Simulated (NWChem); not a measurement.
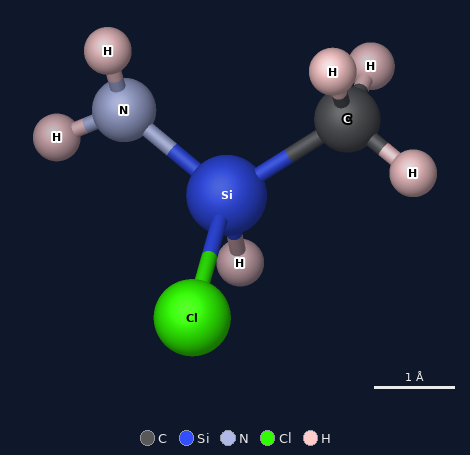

Fig. 1: The structure as given in the input (ball-and-stick view, seen at a tilt).

## Run report: CH6ClNSi, single-point calculation (part 1 of 2)

System: CH6ClNSi, SMILES C[SiH](N)Cl.
Method: HF/STO-3G, RHF (NWChem 7.3.0).

A bond length was changed on purpose from its optimised value.

### Log
```
Northwest Computational Chemistry Package (NWChem) 7.3.0
             --------------------------------------------------------

           Job information
           ---------------

    nwchem branch   = 7.3.0
    use scalapack   = T
    input           = ch6clnsi.nw
    prefix          = ch6clnsi.
    data base       = ./ch6clnsi.db
    status          = startup
    nproc           =        1

           Memory information
           ------------------

    heap     =     72089594 doubles =      550.0 Mbytes
    stack    =     72089599 doubles =      550.0 Mbytes
    global   =    144179200 doubles =     1100.0 Mbytes (distinct from heap & stack)
    total    =    288358393 doubles =     2200.0 Mbytes
    verify   = yes
    hardfail = no

           Directory information
           ---------------------

  0 permanent = .
  0 scratch   = .

                                NWChem Input Module
                                -------------------

                                     CH6ClNSi
                                     --------

 Scaling coordinates for geometry "geometry" by  1.889725989
 (inverse scale =  0.529177249)

                             Geometry "geometry" -> ""
                             -------------------------

 Output coordinates in angstroms (scale by  1.889725989 to convert to a.u.)

  No.       Tag          Charge          X              Y              Z
 ---- ---------------- ---------- -------------- -------------- --------------
    1 C                    6.0000    -1.02188700     1.07354900    -0.15545700
    2 Si                  14.0000    -0.15318700    -0.52435100     0.20074300
    3 N                    7.0000     1.10321300    -0.26595100     1.32494300
    4 Cl                  17.0000     0.59490000    -1.39250000    -1.90080000
    5 H                    1.0000    -1.81758700     0.92274900    -0.88745700
    6 H                    1.0000    -1.45708700     1.48294900     0.75914300
    7 H                    1.0000    -0.32448700     1.80754900    -0.56725700
    8 H                    1.0000    -1.03408700    -1.57625100     0.75674300
    9 H                    1.0000     1.74991300     0.49584900     1.19174300
   10 H                    1.0000     1.56511300    -1.05545100     1.74794300

      Atomic Mass
      -----------

      C                 12.000000
      Si                27.976930
      N                 14.003070
      Cl                34.968850
      H                  1.007825

 Effective nuclear repulsion energy (a.u.)     210.2888335793

            Nuclear Dipole moment (a.u.)
            ----------------------------
        X                 Y               Z
 ---------------- ---------------- ----------------
    15.5744205095   -46.0268899429   -34.3183329108

            XYZ format geometry
            -------------------
    10
 geometry
 C                    -1.02188700     1.07354900    -0.15545700
 Si                   -0.15318700    -0.52435100     0.20074300
 N                     1.10321300    -0.26595100     1.32494300
 Cl                    0.59490000    -1.39250000    -1.90080000
 H                    -1.81758700     0.92274900    -0.88745700
 H                    -1.45708700     1.48294900     0.75914300
 H                    -0.32448700     1.80754900    -0.56725700
 H                    -1.03408700    -1.57625100     0.75674300
 H                     1.74991300     0.49584900     1.19174300
 H                     1.56511300    -1.05545100     1.74794300

 ==============================================================================
                                internuclear distances
 ------------------------------------------------------------------------------
       center one      |      center two      | atomic units |  angstroms
 ------------------------------------------------------------------------------
    2 Si               |   1 C                |     3.50227  |     1.85332
    3 N                |   2 Si               |     3.22315  |     1.70562
    5 H                |   1 C                |     2.06292  |     1.09165
    6 H                |   1 C                |     2.06448  |     1.09247
    7 H                |   1 C                |     2.06552  |     1.09302
    8 H                |   2 Si               |     2.79757  |     1.48041
    9 H                |   3 N                |     1.90507  |     1.00812
   10 H                |   3 N                |     1.90440  |     1.00777
 ------------------------------------------------------------------------------
                         number of included internuclear distances:          8
 ==============================================================================

 ==============================================================================
                                 internuclear angles
 ------------------------------------------------------------------------------
        center 1       |       center 2       |       center 3       |  degrees
 ------------------------------------------------------------------------------
    2 Si               |   1 C                |   5 H                |   110.57
    2 Si               |   1 C                |   6 H                |   110.42
    2 Si               |   1 C                |   7 H                |   110.63
    5 H                |   1 C                |   6 H                |   108.83
    5 H                |   1 C                |   7 H                |   107.77
    6 H                |   1 C                |   7 H                |   108.54
    1 C                |   2 Si               |   3 N                |   109.96
    1 C                |   2 Si               |   8 H                |   113.95
    3 N                |   2 Si               |   8 H                |   107.36
    2 Si               |   3 N                |   9 H                |   120.00
    2 Si               |   3 N                |  10 H                |   119.71
    9 H                |   3 N                |  10 H                |   110.70
 ------------------------------------------------------------------------------
                            number of included internuclear angles:         12
 ==============================================================================

                      Basis "ao basis" -> "" (spherical)
                      -----
  [basis functions not shown]

 Summary of "ao basis" -> "" (spherical)
 ------------------------------------------------------------------------------
       Tag                 Description            Shells   Functions and Types
 ---------------- ------------------------------  ------  ---------------------
 C                           STO-3G                  3        5   2s1p
 Si                          STO-3G                  5        9   3s2p
 N                           STO-3G                  3        5   2s1p
 Cl                          STO-3G                  5        9   3s2p
 H                           STO-3G                  1        1   1s

                                 NWChem SCF Module
                                 -----------------

                                     CH6ClNSi

  ao basis        = "ao basis"
  functions       =    34
  atoms           =    10
  closed shells   =    25
  open shells     =     0
  charge          =   0.00
  wavefunction    = RHF
  input vectors   = atomic
  output vectors  = ./ch6clnsi.movecs
  use symmetry    = F
  symmetry adapt  = F

 Summary of "ao basis" -> "ao basis" (spherical)
 ------------------------------------------------------------------------------
       Tag                 Description            Shells   Functions and Types
 ---------------- ------------------------------  ------  ---------------------
 C                           STO-3G                  3        5   2s1p
 Si                          STO-3G                  5        9   3s2p
 N                           STO-3G                  3        5   2s1p
 Cl                          STO-3G                  5        9   3s2p
 H                           STO-3G                  1        1   1s

 Forming initial guess at       0.0s

      Superposition of Atomic Density Guess
      -------------------------------------

 Sum of atomic energies:        -833.59646212

      Non-variational initial energy
      ------------------------------

 Total energy =    -833.837341
 1-e energy   =   -1576.637638
 2-e energy   =     532.511463
 HOMO         =      -0.170983
 LUMO         =       0.230859

 Starting SCF solution at       0.1s

 ----------------------------------------------
         Quadratically convergent ROHF

 Convergence threshold     :          1.000E-08
 Maximum no. of iterations :           80
 Final Fock-matrix accuracy:          1.000E-10
 ----------------------------------------------

              iter       energy          gnorm     gmax       time
             ----- ------------------- --------- --------- --------
                 1     -834.8306940838  6.56D-01  2.34D-01      0.2
                 2     -834.8906964282  1.60D-01  6.29D-02      0.3
                 3     -834.8941761430  8.65D-03  4.63D-03      0.6
                 4     -834.8941926897  4.21D-05  1.83D-05      1.0
                 5     -834.8941926899  1.31D-09  7.78D-10      1.7

       Final RHF  results
       ------------------

         Total SCF energy =   -834.894192689949
      One-electron energy =  -1575.965365287350
      Two-electron energy =    530.782339018052
 Nuclear repulsion energy =    210.288833579349

        Time for solution =      1.5s

             Final eigenvalues
             -----------------

              1
    1 -103.5425
    2  -68.0864
    3  -15.2912
    4  -11.0303
    5  -10.2420
    6   -7.6850
    7   -7.6811
    8   -7.6811
    9   -6.0570
   10   -4.0822
   11   -4.0821
   12   -4.0816
   13   -1.0989
   14   -0.9371
   15   -0.9087
   16   -0.6725
   17   -0.6203
   18   -0.5533
   19   -0.5511
   20   -0.4874
   21   -0.4434
   22   -0.4092
   23   -0.3289
   24   -0.3265
   25   -0.3205
   26    0.2493
   27    0.4800
   28    0.4854
   29    0.5198
   30    0.6824
   31    0.6987
   32    0.7271
   33    0.7302
   34    0.7541

                       ROHF Final Molecular Orbital Analysis
                       -------------------------------------

 Vector   13  Occ=2.000000D+00  E=-1.098864D+00
              MO Center=  1.2D+00, -2.9D-01,  1.2D+00, r^2= 9.1D-01
   Bfn.  Coefficient  Atom+Function         Bfn.  Coefficient  Atom+Function
  ----- ------------  ---------------      ----- ------------  ---------------
    16      0.751820   3 N  s                15     -0.221740   3 N  s
    33      0.166244   9 H  s                34      0.165514  10 H  s

 Vector   14  Occ=2.000000D+00  E=-9.371123D-01
              MO Center= -6.6D-01,  5.4D-01, -4.2D-01, r^2= 2.9D+00
   Bfn.  Coefficient  Atom+Function         Bfn.  Coefficient  Atom+Function
  ----- ------------  ---------------      ----- ------------  ---------------
     2      0.556163   1 C  s                25      0.413475   4 Cl s
     1     -0.192089   1 C  s                11      0.188429   2 Si s
    29      0.158654   5 H  s                30      0.158299   6 H  s
    31      0.158279   7 H  s

 Vector   15  Occ=2.000000D+00  E=-9.087163D-01
              MO Center=  2.1D-01, -8.2D-01, -1.4D+00, r^2= 3.0D+00
   Bfn.  Coefficient  Atom+Function         Bfn.  Coefficient  Atom+Function
  ----- ------------  ---------------      ----- ------------  ---------------
    25      0.889580   4 Cl s                 2     -0.305260   1 C  s
    21     -0.254708   4 Cl s
```

Run time: the NWChem run behind this (10 atoms in its input) took 2.4 s on one thread of Intel Xeon 6975P-C (Granite Rapids). Command: `nwchem ch6clnsi.nw > ch6clnsi.out`. The host was shared, so the time is rough.
